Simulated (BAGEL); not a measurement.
# UHF/6-31G(d) (density fitting with qzvpp-jkfit, spherical functions) run of CH3N2OSi (SMILES N#C[SiH]([NH])O)

What is the vertical ionisation energy of CH3N2OSi at UHF/6-31G* (density fitting with qzvpp-jkfit, spherical functions)? 

The results are computed with BAGEL 1.2.2.

3 further runs of the same task are left out: 1 that didn't finish, 2 set aside as unsound or not needed.

### 1 The system as given

The species is CH3N2OSi (8 atoms), meant as a doublet with charge 0. SMILES: `N#C[SiH]([NH])O`. The coordinates come from a GFN2-xTB relaxation. This is one conformer, not always the lowest.

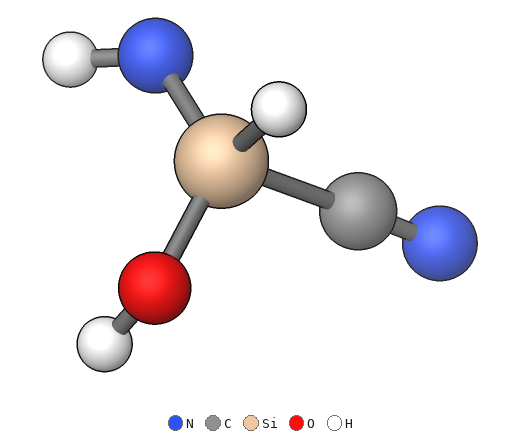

The structure, seen from a chosen angle (nitrogen blue, carbon grey, silicon light orange, oxygen red, hydrogen white).

### 2 The energy at UHF/6-31G(d) (density fitting with qzvpp-jkfit, spherical functions)

File hf.json:

```json
{ "bagel": [

{
  "title": "molecule",
  "basis": "6-31gs.json",
  "df_basis": "qzvpp-jkfit",
  "angstrom": true,
  "geometry": [
    { "atom": "N", "xyz": [       1.174180,      -1.740930,       1.750500 ] },
    { "atom": "C", "xyz": [       0.703640,      -0.905060,       1.134490 ] },
    { "atom": "Si", "xyz": [      -0.120700,       0.475380,       0.112390 ] },
    { "atom": "N", "xyz": [       1.074950,       0.712190,      -1.022620 ] },
    { "atom": "O", "xyz": [      -1.648770,       0.013650,      -0.196260 ] },
    { "atom": "H", "xyz": [      -0.309480,       1.577110,       1.039680 ] },
    { "atom": "H", "xyz": [       1.029210,       0.540650,      -2.012820 ] },
    { "atom": "H", "xyz": [      -1.903030,      -0.672980,      -0.805350 ] }
  ]
},

{ "title": "uhf", "nopen": 1 },

{ "title": "print", "file": "orbitals.molden", "orbitals": true }

]}
```

The basis set 6-31G* is read from a file made from the Basis Set Exchange's data (not shown).

Started as:

```console
BAGEL_NUM_THREADS=1 BAGEL hf.json > hf.out
```

Output:

```text
* using 1 threads per process

  ===============================================================
  ===============================================================

  *** Geometry ***

  { "atom" : "N", "xyz" : [      2.218879,     -3.289881,      3.307966 ] },
  { "atom" : "C", "xyz" : [      1.329687,     -1.710316,      2.143875 ] },
  { "atom" : "Si", "xyz" : [     -0.228090,      0.898338,      0.212386 ] },
  { "atom" : "N", "xyz" : [      2.031361,      1.345844,     -1.932472 ] },
  { "atom" : "O", "xyz" : [     -3.115724,      0.025795,     -0.370878 ] },
  { "atom" : "H", "xyz" : [     -0.584832,      2.980306,      1.964710 ] },
  { "atom" : "H", "xyz" : [      1.944925,      1.021680,     -3.803679 ] },
  { "atom" : "H", "xyz" : [     -3.596206,     -1.271748,     -1.521891 ] },

  Number of auxiliary basis functions:      488

  Since a DF basis is specified, we compute 2- and 3-index integrals:
    o Being stored without compression. Storage requirement is 0.025 GB

  Number of basis functions:       80
  Number of electrons      :       45

    * METHOD: MOLECULE                             0.26

  *** Open-shell HF ***

  === Nuclear Repulsion ===
   200.6805650251

      * DIIS with orbital gradients will be used.

  === UHF iteration (6-31gs.json) ===
      0       -511.83886119          0.05642240           0.12
      1       -512.07428977          0.04447700           0.13
      2       -512.16911880          0.03574621           0.12
      3       -512.29918871          0.00382410           0.12
      4       -512.30228954          0.00148700           0.11
      5       -512.30329572          0.00041273           0.12
      6       -512.30342747          0.00016279           0.12
      7       -512.30345943          0.00007692           0.13
      8       -512.30347738          0.00003626           0.12
      9       -512.30348138          0.00002228           0.12
[... 20 lines of this table left out ...]
     30       -512.30348465          0.00000003           0.11
     31       -512.30348465          0.00000002           0.11
     32       -512.30348465          0.00000001           0.11
     33       -512.30348465          0.00000001           0.11
    * SCF iteration converged.

    * S^2 (UHF) is 0.7581

    * Permanent dipole moment:
           (    0.831630,    -0.575646,     1.897367) a.u.

    * METHOD: UHF                                  4.14

    * METHOD: PRINT                                0.02

  ===============================================================
```

Run time: 4.8 s. Hardware: 1 thread of Arm Neoverse V1, shared host; peak memory 0.11 GiB.

### 3 The singlet cation

File input.json:

```json
{ "bagel" : [

{
  "title" : "molecule",
  "basis" : "6-31gs.json",
  "df_basis" : "qzvpp-jkfit",
  "angstrom" : true,
  "geometry" : [
    { "atom" : "N", "xyz" : [       1.174180,      -1.740930,       1.750500 ] },
    { "atom" : "C", "xyz" : [       0.703640,      -0.905060,       1.134490 ] },
    { "atom" : "Si", "xyz" : [      -0.120700,       0.475380,       0.112390 ] },
    { "atom" : "N", "xyz" : [       1.074950,       0.712190,      -1.022620 ] },
    { "atom" : "O", "xyz" : [      -1.648770,       0.013650,      -0.196260 ] },
    { "atom" : "H", "xyz" : [      -0.309480,       1.577110,       1.039680 ] },
    { "atom" : "H", "xyz" : [       1.029210,       0.540650,      -2.012820 ] },
    { "atom" : "H", "xyz" : [      -1.903030,      -0.672980,      -0.805350 ] }
  ]
},

{ "title" : "hf", "charge" : 1 },

{ "title" : "print", "file" : "orbitals.molden", "orbitals" : true }

]}
```

The basis set 6-31G* is read from a file made from the Basis Set Exchange's data (not shown).

Started as:

```console
BAGEL_NUM_THREADS=1 BAGEL input.json > input.out
```

Output:

```text
* using 1 threads per process

  ===============================================================
  ===============================================================

  *** Geometry ***

  { "atom" : "N", "xyz" : [      2.218879,     -3.289881,      3.307966 ] },
  { "atom" : "C", "xyz" : [      1.329687,     -1.710316,      2.143875 ] },
  { "atom" : "Si", "xyz" : [     -0.228090,      0.898338,      0.212386 ] },
  { "atom" : "N", "xyz" : [      2.031361,      1.345844,     -1.932472 ] },
  { "atom" : "O", "xyz" : [     -3.115724,      0.025795,     -0.370878 ] },
  { "atom" : "H", "xyz" : [     -0.584832,      2.980306,      1.964710 ] },
  { "atom" : "H", "xyz" : [      1.944925,      1.021680,     -3.803679 ] },
  { "atom" : "H", "xyz" : [     -3.596206,     -1.271748,     -1.521891 ] },

  Number of auxiliary basis functions:      488

  Since a DF basis is specified, we compute 2- and 3-index integrals:
    o Being stored without compression. Storage requirement is 0.025 GB

  Number of basis functions:       80
  Number of electrons      :       45

    * METHOD: MOLECULE                             0.24

  *** RHF ***

  === Nuclear Repulsion ===
   200.6805650251

      * DIIS with orbital gradients will be used.

  === RHF iteration (6-31gs.json) ===
      0       -511.42156988          0.02886044           0.06
      1       -511.55924085          0.02675851           0.05
      2       -511.83318537          0.00470544           0.06
      3       -511.84932644          0.00219241           0.05
      4       -511.85589438          0.00073032           0.05
      5       -511.85704283          0.00034521           0.05
      6       -511.85720897          0.00016252           0.05
      7       -511.85724725          0.00006070           0.05
      8       -511.85725456          0.00003404           0.05
      9       -511.85725710          0.00001833           0.06
     10       -511.85725791          0.00001063           0.05
     11       -511.85725806          0.00000600           0.05
     12       -511.85725813          0.00000287           0.05
     13       -511.85725815          0.00000234           0.05
     14       -511.85725816          0.00000199           0.05
     15       -511.85725818          0.00000157           0.05
     16       -511.85725821          0.00000096           0.05
     17       -511.85725821          0.00000053           0.05
     18       -511.85725822          0.00000037           0.05
     19       -511.85725822          0.00000020           0.05
     20       -511.85725822          0.00000011           0.05
     21       -511.85725822          0.00000007           0.05
     22       -511.85725822          0.00000004           0.05
     23       -511.85725822          0.00000003           0.05
     24       -511.85725822          0.00000003           0.05
     25       -511.85725822          0.00000002           0.05
     26       -511.85725822          0.00000002           0.05
     27       -511.85725822          0.00000001           0.05
     28       -511.85725822          0.00000001           0.05
    * SCF iteration converged.

    * Permanent dipole moment:
           (   -0.323067,    -1.385900,     3.022963) a.u.

    * METHOD: HF                                   1.72

    * METHOD: PRINT                                0.02

  ===============================================================
```

Wall time 2.1 s (1 thread of Arm Neoverse V1, shared host); peak memory 0.12 GiB.

### 4 Results

At UHF/6-31G* (density fitting with qzvpp-jkfit, spherical functions):

| quantity | value |
| --- | --- |
| doublet CH3N2OSi: total energy | -512.30348 Eh |
| doublet CH3N2OSi: dipole moment | 5.47 D |
| doublet CH3N2OSi: ⟨S²⟩ | 0.758 |
| singlet cation: total energy | -511.85726 Eh |
| singlet cation: HOMO energy | -17.96 eV |
| singlet cation: LUMO energy | -9.89 eV |
| singlet cation: HOMO–LUMO gap | 8.08 eV |
| vertical ionisation energy (to the singlet cation) | 12.142 eV |

**Reading.** Removing an electron at fixed nuclei costs 12.14 eV (280 kcal/mol). Only the singlet of the ionised species was computed; a triplet could lie lower.
